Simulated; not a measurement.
# Run report: GaN, single-point calculation

System: GaN (slab, 6 atoms in the cell).
Method: DFT, PBE, all-electron LAPW, scalar-relativistic.

It belongs to a series of runs on one base structure; here: no images along the normal, LAPW.

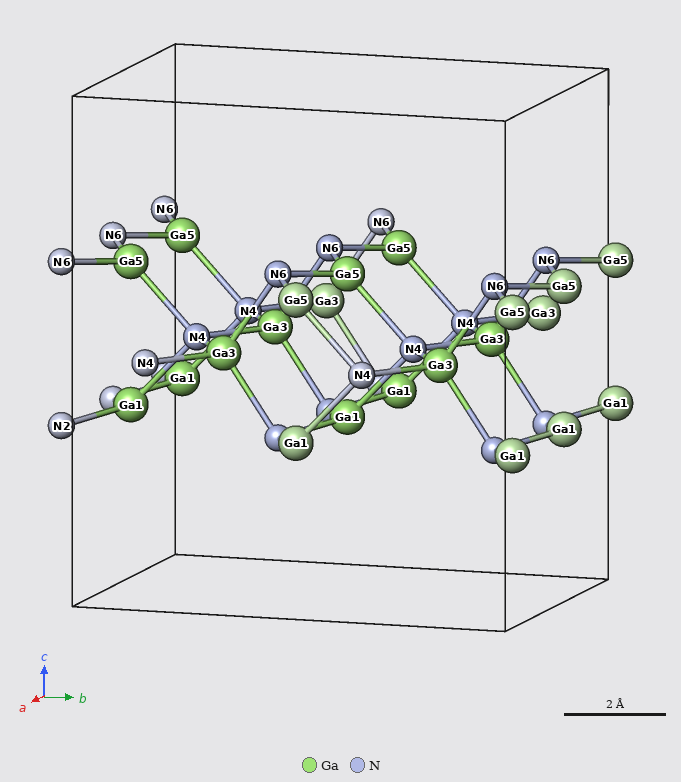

*The input geometry (ball-and-stick view of the 2 × 2 repeat of the cell, with the vacuum cut short, seen slightly off an axis; neighbours outside the cell are drawn fainter; atoms are numbered from 1 in the order of the input). An atom can appear more than once, as a periodic image.*

Near neighbours in the periodic cell (some may lie outside the picture): Ga has 3 N at 1.86 to 2.00 Å; N has 3 Ga at 1.86 to 2.01 Å; Ga has 4 N at 1.95 to 2.01 Å; N has 4 Ga at 1.95 to 2.00 Å.

What the run reported

```csv
quantity,value
outcome,refused by the program
hardware,"2 threads of Intel Xeon (Granite Rapids), 32 GiB of memory available, shared host"
```

The program refused the input: “memory limit exceeded: the `scf loop` phase needs 5.88 GiB against the run's memory maximum of 4.00 GiB; largest carriers: full-potential basis 4.80 GiB, unmodelled-tail allowance 0.30 GiB, full-potential band sums 0.28 GiB, wavefunctions 0.16 GiB, density mixer 0.13 GiB …”

Input file
```yaml
crystal:
  lattice:
    - [3.2162655419, 0.0, 0.0]
    - [0.0, 4.5484863495, 0.0]
    - [0.0, 0.0, 19.2163]
  atoms:
    - { symbol: Ga, position: [0.25, 0.0920581457, 0.4247539957] }
    - { symbol: "N", position: [0.75, 0.8905171438, 0.413830036] }
    - { symbol: Ga, position: [0.75, 0.6391989283, 0.4999999908] }
    - { symbol: "N", position: [0.25, 0.3956501687, 0.4999999968] }
    - { symbol: Ga, position: [0.25, 0.0920583174, 0.5752459508] }
    - { symbol: "N", position: [0.75, 0.8905172962, 0.5861700298] }
  periodic: [true, true, false]
kpoints:
  mp_grid: { grid: [8, 6, 1] }
scf:
  occupations: { method: fermi_dirac, width: 0.02 }
hamiltonian:
  xc: pbe
  pseudopotentials: { kind: all_electron, lapw: { basis_error: 0.001 } }
output:
  forces: true
  stress: true
  eigenvalues: true
```

Launch command:
```bash
dft run input.yaml --threads 2 --pin off --max-ram 4096MiB --backend cpu --events-out ev --progress --plain --runs-dir out
```

Log
```
Warning: crystal.periodic: the lattice vector that does not repeat stood 0.000° off the slab's normal, 19.216 Å along it as the deck builds it. The run solves the slab on a vector along the normal, 30.423 Å long, with every atom where it was (on the deck's vector they left 15.90 Å outside them, and the widest stretch free of ions among them is 1.45 Å). A fractional position that the run reports is one of the run's cell, which starts as this one, and not of the deck's: it goes into a deck with that cell's vectors. The slab on that cell runs as it stands in a deck that lists each atom with its symbol and moment, types crystal.periodic and leaves out crystal.checkpoint, crystal.saddle_side, crystal.structure_sha256, crystal.space_group, crystal.setting, crystal.reduce_to_primitive, crystal.supercell, crystal.defects and each atom's wyckoff. Where those keys changed the vectors of the plane, lay the indices of each lattice_plane and lattice_line anew on these rows. Along the normal they count this vector already. An outside_sphere can name other atoms there (type this run's as sites). In the order of the run's atom list the slab is: crystal.lattice: [[3.2162655419, 0.0, 0.0], [0.0, 4.5484863495, 0.0], [0.0, 0.0, 30.42347404571788]]; position: [0.24999999999999997, 0.0920581457, 0.2682862645897845]; position: [0.7499999999999999, 0.8905171438, 0.2613863922587134]; position: [0.7499999999999999, 0.6391989283, 0.3158136973039866]; position: [0.24999999999999997, 0.3956501687, 0.31581370109375106]; position: [0.24999999999999997, 0.0920583174, 0.3633411078480667]; position: [0.7499999999999999, 0.8905172962000001, 0.3702410555322874];
Warning: the atoms were moved onto the symmetric positions of the space group found under crystal.symmetry.tolerance 1.0e-5 (fractional; no operation is sought that the atoms, as they stand in a round, miss by more than twice it, and no atom is moved by as much as it), and the run uses the moved positions. Before a round's move an operation carried an atom to 1.44e-6 Å from where it should land, the largest such distance. Atom 1 (counting from 0) moved farthest, by 7.21e-7 Å; the longest move in fractions of the cell, of whichever atom, is 8.7e-3 of the tolerance, in 1 round. To run the atoms as typed, lower crystal.symmetry.tolerance until the operations that they miss are no longer found, or set crystal.symmetry.detect: false (a key that needs symmetry detection or time reversal refuses this as the deck is read). The cell that the run holds for the slab and the positions used, fractions of it, in the order of the run's atom list, to be typed as slab_cell_height_set says: crystal.lattice: [[3.2162655419, 0.0, 0.0], [0.0, 4.5484863495, 0.0], [0.0, 0.0, 30.42347404571788]]; position: [0.24999999999999997, 0.09205823155000001, 0.2682862814752905]; position: [0.7499999999999999, 0.89051722, 0.2613863714676446]; position: [0.7499999999999999, 0.6391989283, 0.31581370310443163]; position: [0.24999999999999997, 0.3956501687, 0.31581370310443163]; position: [0.24999999999999997, 0.09205823155000001, 0.3633411247335727]; position: [0.7499999999999999, 0.89051722, 0.3702410347412186];
crystal.periodic: the lattice vector that does not repeat stood 0.000° off the slab's normal, 19.216 Å along it as the deck builds it. The run solves the slab on a vector along the normal, 30.423 Å long, with every atom where it was (on the deck's vector they left 15.90 Å outside them, and the widest stretch free of ions among them is 1.45 Å). A fractional position that the run reports is one of the run's cell, which starts as this one, and not of the deck's: it goes into a deck with that cell's vectors. The slab on that cell runs as it stands in a deck that lists each atom with its symbol and moment, types crystal.periodic and leaves out crystal.checkpoint, crystal.saddle_side, crystal.structure_sha256, crystal.space_group, crystal.setting, crystal.reduce_to_primitive, crystal.supercell, crystal.defects and each atom's wyckoff. Where those keys changed the vectors of the plane, lay the indices of each lattice_plane and lattice_line anew on these rows. Along the normal they count this vector already. An outside_sphere can name other atoms there (type this run's as sites). In the order of the run's atom list the slab is: crystal.lattice: [[3.2162655419, 0.0, 0.0], [0.0, 4.5484863495, 0.0], [0.0, 0.0, 30.42347404571788]]; position: [0.24999999999999997, 0.0920581457, 0.2682862645897845]; position: [0.7499999999999999, 0.8905171438, 0.2613863922587134]; position: [0.7499999999999999, 0.6391989283, 0.3158136973039866]; position: [0.24999999999999997, 0.3956501687, 0.31581370109375106]; position: [0.24999999999999997, 0.0920583174, 0.3633411078480667]; position: [0.7499999999999999, 0.8905172962000001, 0.3702410555322874];
LAPW: plane waves up to 11.052 Å⁻¹, error target 1.0e-3 eV per atom; small_component_spin mean_spin; N in spheres of 0.813 Å, 7 of its electrons in bands, Dirac shells []; Ga in spheres of 1.050 Å, 21 of its electrons in bands, Dirac shells [] (how accurate: hamiltonian.pseudopotentials.lapw.basis_error, Limitations)
Engine: dft, x86_64-unknown-linux-gnu
Pseudopotentials: kind: all_electron
Pseudopotential: Ga, LAPW, valence charge 21, lapw/all_electron/scalar/gaussian/Ga, Koelling and Harmon's equation, gaussian nucleus
Pseudopotential: N, LAPW, valence charge 7, lapw/all_electron/scalar/gaussian/N, Koelling and Harmon's equation, gaussian nucleus
Functional definition: PBE
  parameter kappa = 0.804
  parameter beta = 0.06672455060314922
  exchange = pbe_x(kappa = kappa, mu = beta*pi^2/3)
  correlation = pbe_c(beta = beta)
Error: memory limit exceeded: the `scf loop` phase needs 5.88 GiB against the run's memory maximum of 4.00 GiB; largest carriers: full-potential basis 4.80 GiB, unmodelled-tail allowance 0.30 GiB, full-potential band sums 0.28 GiB, wavefunctions 0.16 GiB, density mixer 0.13 GiB; a smaller basis.ecutwfc or, where none is typed, a larger hamiltonian.pseudopotentials.lapw.basis_error lowers the `full-potential` rows, and so do fewer k-points and bands; a spill directory would not be enough: with 20 of 20 wavefunction blocks spilled the largest phase would still need 5.73 GiB
with nothing else changed it takes a maximum of at least 5.89 GiB, with nothing to spare, and 6.48 GiB leaves up to a tenth: --max-ram 6.48GiB where that set the maximum, else more of the term that did, and with no share typed, where 6.48 GiB is over 0.88 of the host's memory or its container's limit, a share of 0.88 or more that holds the maximum too (--max-ram-frac F), where one does; The budget is ten elevenths of this run's memory maximum, which was set by `override`, `--max-ram`. Only more of that lifts it, as far as the next of its terms, where there is one: `probe`, the memory found free on the host or within its container's limit (plus what this process already holds); `hard-limit-fraction`, `--max-ram-frac`'s share of the host's memory or its container's limit, at most the whole. Or run on fewer --threads (every phase holds memory for each worker), or reduce the deck (k-points, bands, cutoff, basis.xc_grid; a resume cannot: its deck is fixed); --dry-run prints the memory plan (there is none under scf.eigensolver.kind: dense, nor of a phonons: deck that is refused for the q-mesh of its integrals; under relax.cell it leaves out what runs after the relaxation; the manual's page Python interface lists what else it leaves out, under The engine at run.memory_plan())
```

Time and hardware: the run behind this (6 atoms in its input) lasted 0.35 s of wall time on 2 threads of Intel Xeon 6975P-C (Granite Rapids). The machine was shared, and the program was a development build.
